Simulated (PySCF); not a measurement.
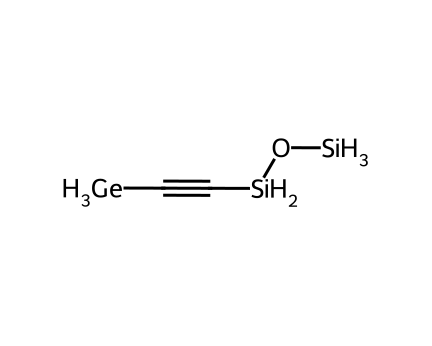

Source: calculation with PySCF.

2D structure.

**Give its SMILES.**

[SiH3]O[SiH2]C#[C][GeH3]

**Give the formula, hydrogens included.**

C2H8GeOSi2.

**An optimisation with PBE0-D3(BJ)/def2-SVP gave a structure of which point group?**

C1. Other conformers may differ.

Cost: the PBE0-D3(BJ)/def2-SVP geometry optimisation behind this (14 atoms in its input) took 2.8 min on one thread (processor not recorded).
